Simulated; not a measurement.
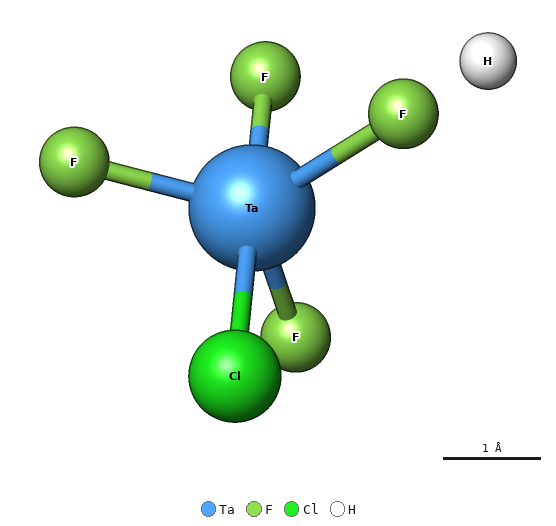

*The input geometry (ball-and-stick view, seen at a tilt). Sticks mark near contacts.*

# Geometry relaxation of TaHClF₄

TaHClF₄, multiplicity 2, computed with UKS PBE0/def2-SVP.

The input holds or restrains some coordinates. It belongs to a series of runs on one base structure; here: pulled along the bonds that form and break, towards end B.

**What the program printed**
```
The last accepted step is kept in [file] (removed where the run ends without a failure and the disk answers)
Engine: dft, aarch64-unknown-linux-gnu
Functional definition: PBE0
  parameter a = 0.25
  parameter kappa = 0.804
  parameter beta = 0.06672455060314922
  exchange = (1 - a)*pbe_x(kappa = kappa, mu = beta*pi^2/3) + a*exact_x
  correlation = pbe_c(beta = beta)
1131 factors; integrals over basis functions are off by at most 3.4e-4 eV
mean field evaluation 1: about -24926.8500 eV, gradient 4.7e1 eV
mean field evaluation 2: about -24844.2872 eV, gradient 1.6e2 eV
mean field evaluation 4: about -24935.1474 eV, gradient 8.4e0 eV
mean field evaluation 8: about -24935.4845 eV, gradient 6.1e-1 eV
mean field evaluation 16: about -24935.4872 eV, gradient 7.7e-3 eV
mean field evaluation 32: about -24935.4872 eV, gradient 4.6e-5 eV
mean field -24935.48722550 eV, -916.3622536569 hartree, gradient 6.8e-6 eV, S^2 0.760840; 4 other end points of the search recorded, 0 dependent functions left out
the calculation of the forces begins
reference -24935.48727410 eV, -916.3622554429 hartree; 34, 33 occupied and 77, 78 virtual orbitals, 1131 factors
relax step   1: F+E_penalty+E_count = -24935.48722550 eV  Δ(F+E_penalty+E_count) = +0.000e0 eV  max|allowed force component| = 2.582e0 eV/Å  E_restraint = 14.88750000 eV  max|allowed force component, restraints' pulls added| = 3.833e1 eV/Å  Δτ_max = 0.0000 Å  (104 SCF iters, accepted)
  distance F 1 - H 6 = 1.2200 Å
  distance Ta 0 - F 1 = 2.1800 Å
these checks for a lower state are left out or cut short: starts, cluster_reference, orbital_swaps, neighbouring_geometries, increment
1131 factors; integrals over basis functions are off by at most 3.7e-4 eV
mean field -24936.58746105 eV, -916.4026865674 hartree, gradient 2.3e-5 eV, S^2 0.752631; 0 other end points of the search recorded, 0 dependent functions left out
the calculation of the forces begins
reference -24936.58750963 eV, -916.4026883526 hartree; 34, 33 occupied and 77, 78 virtual orbitals, 1131 factors
relax step   2: F+E_penalty+E_count = -24936.58746105 eV  Δ(F+E_penalty+E_count) = -1.100e0 eV  max|allowed force component| = 4.164e0 eV/Å  E_restraint = 5.02330085 eV  max|allowed force component, restraints' pulls added| = 2.471e1 eV/Å  Δτ_max = 0.1943 Å  (60 SCF iters, accepted)
  distance F 1 - H 6 = 1.0384 Å
  distance Ta 0 - F 1 = 2.5635 Å
these checks for a lower state are left out or cut short: starts, cluster_reference, orbital_swaps, neighbouring_geometries, increment
1131 factors; integrals over basis functions are off by at most 2.5e-4 eV
mean field evaluation 64: about -24936.4555 eV, gradient 6.0e-4 eV
mean field -24936.45545346 eV, -916.3978353780 hartree, gradient 1.3e-5 eV, S^2 0.752319; 0 other end points of the search recorded, 0 dependent functions left out
the calculation of the forces begins
reference -24936.45550168 eV, -916.3978371502 hartree; 34, 33 occupied and 77, 78 virtual orbitals, 1131 factors
relax step   3: F+E_penalty+E_count = -24936.45545346 eV  Δ(F+E_penalty+E_count) = +1.320e-1 eV  max|allowed force component| = 1.064e1 eV/Å  E_restraint = 0.92442756 eV  max|allowed force component, restraints' pulls added| = 1.395e1 eV/Å  Δτ_max = 0.1960 Å  (47 SCF iters, accepted)
  distance F 1 - H 6 = 0.8097 Å
  distance Ta 0 - F 1 = 2.9076 Å
these checks for a lower state are left out or cut short: starts, cluster_reference, orbital_swaps, neighbouring_geometries, increment
1131 factors; integrals over basis functions are off by at most 4.4e-4 eV
mean field -24937.27298205 eV, -916.4278789996 hartree, gradient 1.6e-5 eV, S^2 0.752066; 0 other end points of the search recorded, 0 dependent functions left out
the calculation of the forces begins
reference -24937.27303063 eV, -916.4278807848 hartree; 34, 33 occupied and 77, 78 virtual orbitals, 1131 factors
relax step   4: F+E_penalty+E_count = -24937.27298205 eV  Δ(F+E_penalty+E_count) = -8.175e-1 eV  max|allowed force component| = 6.587e-1 eV/Å  E_restraint = 0.00567678 eV  max|allowed force component, restraints' pulls added| = 1.396e0 eV/Å  Δτ_max = 0.1962 Å  (45 SCF iters, accepted)
  distance F 1 - H 6 = 0.9348 Å
  distance Ta 0 - F 1 = 3.1174 Å
these checks for a lower state are left out or cut short: starts, cluster_reference, orbital_swaps, neighbouring_geometries, increment
1132 factors; integrals over basis functions are off by at most 4.3e-4 eV
mean field -24937.32323287 eV, -916.4297256832 hartree, gradient 1.5e-5 eV, S^2 0.751873; 0 other end points of the search recorded, 0 dependent functions left out
the calculation of the forces begins
reference -24937.32328110 eV, -916.4297274557 hartree; 34, 33 occupied and 77, 78 virtual orbitals, 1132 factors
relax step   5: F+E_penalty+E_count = -24937.32323287 eV  Δ(F+E_penalty+E_count) = -5.025e-2 eV  max|allowed force component| = 4.796e-1 eV/Å  E_restraint = 0.00037866 eV  max|allowed force component, restraints' pulls added| = 4.796e-1 eV/Å  Δτ_max = 0.1946 Å  (46 SCF iters, accepted)
  distance F 1 - H 6 = 0.9250 Å
  distance Ta 0 - F 1 = 3.1303 Å
these checks for a lower state are left out or cut short: starts, cluster_reference, orbital_swaps, neighbouring_geometries, increment
1132 factors; integrals over basis functions are off by at most 4.3e-4 eV
mean field -24937.33093015 eV, -916.4300085530 hartree, gradient 2.0e-5 eV, S^2 0.751816; 0 other end points of the search recorded, 0 dependent functions left out
the calculation of the forces begins
reference -24937.33097841 eV, -916.4300103267 hartree; 34, 33 occupied and 77, 78 virtual orbitals, 1132 factors
relax step   6: F+E_penalty+E_count = -24937.33093015 eV  Δ(F+E_penalty+E_count) = -7.697e-3 eV  max|allowed force component| = 9.491e-2 eV/Å  E_restraint = 0.00006843 eV  max|allowed force component, restraints' pulls added| = 9.439e-2 eV/Å  Δτ_max = 0.0337 Å  (40 SCF iters, accepted)
  distance F 1 - H 6 = 0.9221 Å
  distance Ta 0 - F 1 = 3.1295 Å
1132 factors; integrals over basis functions are off by at most 4.3e-4 eV
mean field evaluation 96: about -24930.7090 eV, gradient 4.4e1 eV
```

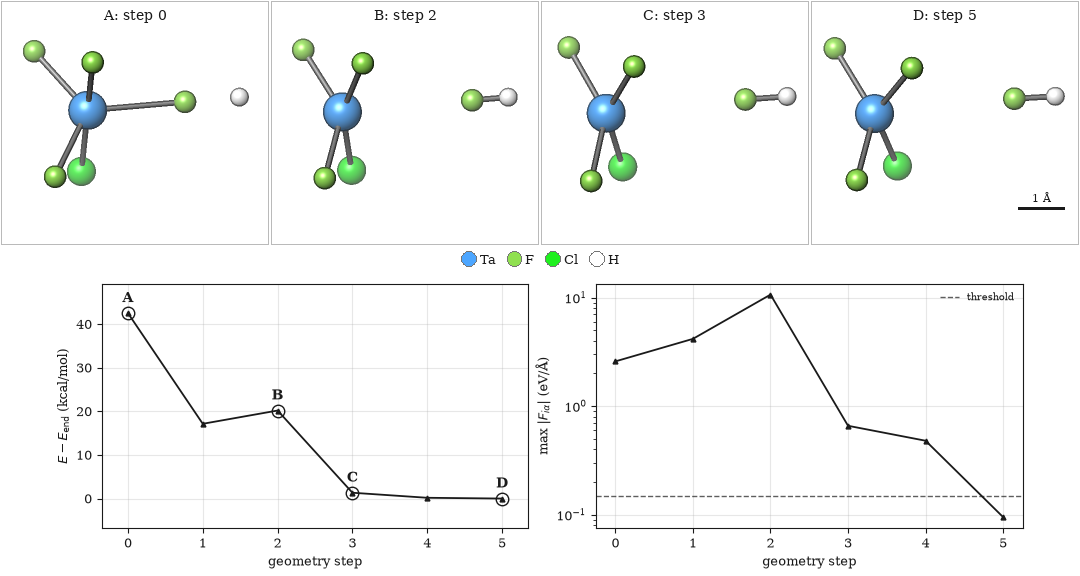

*Frames of the restrained relaxation (ball-and-stick view, seen at a tilt) above the curves, on which the letters mark them (the first geometry is step 0 here and step 1 in the log).*

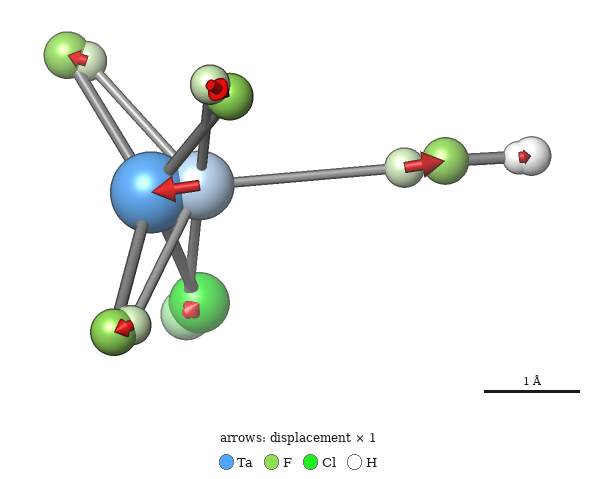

*Start (faint) and end (solid) with the displacements as red arrows, at true length (ball-and-stick view, seen at a tilt). The two geometries are laid on each other by the best rigid fit.*

Ta1 moves most after the best rigid fit: 0.52 Å. By element the largest moves are Ta 0.52 Å, F 0.44 Å, Cl 0.24 Å, H 0.13 Å. Among the contacts that change: Ta1–F2 2.180 → 3.130 Å, F2–H7 1.220 → 0.922 Å, Ta1–Cl3 2.470 → 2.305 Å, Ta1–F4 1.930 → 1.872 Å. New bonds form: F2–H7 (1.22 → 0.92 Å). Bonds break: Ta1–F2 (2.18 → 3.13 Å). Among the angles that change: Cl3–Ta1–F4 180.0° → 140.6°, F5–Ta1–F6 120.0° → 139.3°, Cl3–Ta1–F5 90.0° → 97.8°. Over 5 geometry steps the energy falls by 42.5 kcal/mol. The largest force component goes from 2.6 to 0.095 eV/Å. (Atoms are counted from 1 in the order of the input.)

```
mean field -24937.33093015 eV, -916.4300085530 hartree, gradient 2.0e-5 eV, S^2 0.751816; 3 other end points of the search recorded, 0 dependent functions left out
the calculation of the forces begins
reference -24937.33097841 eV, -916.4300103267 hartree; 34, 33 occupied and 77, 78 virtual orbitals, 1132 factors
Total energy: -24937.33097841 eV, -916.4300103267 hartree
Atom 0 at    -0.516099    -0.000000     0.052284 Å, force     0.093217     0.000000    -0.094910 eV/Å
Atom 1 at     2.611490     0.000000    -0.057079 Å, force    -0.074506     0.000000    -0.007040 eV/Å
Atom 2 at     0.120323    -0.000000     2.267905 Å, force     0.007035    -0.000000     0.005770 eV/Å
Atom 3 at     0.227106    -0.000000    -1.666267 Å, force    -0.039144     0.000000     0.075551 eV/Å
Atom 4 at    -1.162499     1.753840    -0.025183 Å, force    -0.015960     0.014135     0.003249 eV/Å
Atom 5 at    -1.162499    -1.753840    -0.025183 Å, force    -0.015960    -0.014135     0.003249 eV/Å
Atom 6 at     3.532178    -0.000000    -0.006477 Å, force     0.045320     0.000000     0.014132 eV/Å
Dipole moment:     0.541297     0.000000     0.026906 e Å
```

**Trajectory as extended XYZ (Å, eV, eV/Å), 6 frames, from step=1 to step=6**
```
7
Properties=species:S:1:pos:R:3:forces:R:3 step=1 energy=-24935.48723
Ta    0.0000    0.0000    0.0000   -2.5825   0.0000   0.4014
F     2.1800    0.0000    0.0000    0.8270   0.0000  -0.1081
Cl    0.0000    0.0000    2.4700    0.2759   0.0000  -1.9402
F     0.0000    0.0000   -1.9300    0.3541   0.0000   1.7331
F    -0.9650    1.6714    0.0000    1.3128  -1.6809  -0.0604
F    -0.9650   -1.6714    0.0000    1.3128   1.6809  -0.0604
H     3.4000    0.0000    0.0000   -1.5001   0.0000   0.0345
7
Properties=species:S:1:pos:R:3:forces:R:3 step=2 energy=-24936.58746
Ta   -0.1941    0.0000    0.0083   -0.7665   0.0000   0.2180
F     2.3694    0.0000   -0.0011    4.1645   0.0000  -0.0489
Cl    0.0021    0.0000    2.4434    0.1663   0.0000  -1.4837
F     0.0013    0.0000   -1.9085    0.2732   0.0000   1.3649
F    -0.9683    1.6758   -0.0013    0.0224   0.6976  -0.0231
F    -0.9683   -1.6758   -0.0013    0.0224  -0.6976  -0.0231
H     3.4078    0.0000    0.0005   -3.8821   0.0000  -0.0040
7
Properties=species:S:1:pos:R:3:forces:R:3 step=3 energy=-24936.45545
Ta   -0.3422    0.0000    0.0122    0.9377   0.0000   0.0577
F     2.5654    0.0000   -0.0032  -10.5955   0.0000  -0.0788
Cl    0.0036    0.0000    2.4228    0.0126   0.0000  -1.5338
F     0.0057    0.0000   -1.8891    0.0353   0.0000   1.5814
F    -0.9788    1.7087   -0.0013   -0.5162   1.4092  -0.0365
F    -0.9788   -1.7087   -0.0013   -0.5162  -1.4092  -0.0365
H     3.3751    0.0000    0.0000   10.6422   0.0000   0.0465
7
Properties=species:S:1:pos:R:3:forces:R:3 step=4 energy=-24937.27298
Ta   -0.4798    0.0000    0.0458   -0.2681   0.0000  -0.3701
F     2.6368    0.0000   -0.0220    0.5730   0.0000   0.0061
Cl    0.0181    0.0000    2.2866    0.2330   0.0000   0.1992
F     0.0444    0.0000   -1.7579    0.1994   0.0000   0.1918
F    -1.0703    1.7795   -0.0073   -0.0394  -0.1902  -0.0051
F    -1.0703   -1.7795   -0.0073   -0.0394   0.1902  -0.0051
H     3.5713    0.0000    0.0021   -0.6587   0.0000  -0.0168
7
Properties=species:S:1:pos:R:3:forces:R:3 step=5 energy=-24937.32323
Ta   -0.5213    0.0000    0.0607    0.3623   0.0000  -0.3832
F     2.6066    0.0000   -0.0623    0.0914   0.0000   0.0098
Cl    0.0945    0.0000    2.2895   -0.0218   0.0000  -0.1421
F     0.2200    0.0000   -1.6741   -0.1943   0.0000   0.4796
F    -1.1402    1.7635   -0.0282   -0.0536  -0.0304   0.0157
F    -1.1402   -1.7635   -0.0282   -0.0536   0.0304   0.0157
H     3.5305    0.0000   -0.0174   -0.1303   0.0000   0.0044
7
Properties=species:S:1:pos:R:3:forces:R:3 step=6 energy=-24937.33093
Ta   -0.5161    0.0000    0.0523    0.0932   0.0000  -0.0949
F     2.6115    0.0000   -0.0571   -0.0745   0.0000  -0.0070
Cl    0.1203    0.0000    2.2679    0.0070   0.0000   0.0058
F     0.2271    0.0000   -1.6663   -0.0391   0.0000   0.0756
F    -1.1625    1.7538   -0.0252   -0.0160   0.0141   0.0032
F    -1.1625   -1.7538   -0.0252   -0.0160  -0.0141   0.0032
H     3.5322    0.0000   -0.0065    0.0453   0.0000   0.0141
```

This output came from the following input.

**Input file**
```yaml
crystal:
  periodic: [false, false, false]
  atoms:
    - { symbol: Ta, position_ang: [0.0, 0.0, 0.0] }
    - { symbol: F, position_ang: [2.18, 0.0, 0.0] }
    - { symbol: Cl, position_ang: [0.0, 0.0, 2.47] }
    - { symbol: F, position_ang: [0.0, 0.0, -1.93] }
    - { symbol: F, position_ang: [-0.965, 1.6714, 0.0] }
    - { symbol: F, position_ang: [-0.965, -1.6714, 0.0] }
    - { symbol: H, position_ang: [3.4, 0.0, 0.0] }
magnetization:
  spin_polarized: true
  initial_magnetization: 1
basis:
  gaussian: { orbitals: def2-SVP }
hamiltonian:
  xc: pbe0
relax:
  f_tol: 0.15
  max_steps: 25
  restrain:
    - { distance: [1, 6], at: 0.92, k: 30.0 }
    - { distance: [0, 1], at: 3.13, k: 30.0 }
```

Launch command:
```bash
dft run input.yaml --threads 4 --pin off --max-ram 5120MiB --backend cpu --events-out ev --progress --plain --runs-dir out
```

**Summary**

- outcome: converged under the restraints of the input
- total energy: −24937.3310 eV
- mean-field energy: −24937.3310 eV
- ⟨S²⟩: 0.752
- largest force (length of the vector) at the end, held atoms and coordinates included: 0.133 eV/Å
- hardware: 4 threads of Arm Neoverse V1, 24 GiB of memory available, shared host
- wall time: 31 s (CPU time 2 min)
- peak memory: 0.41 GiB
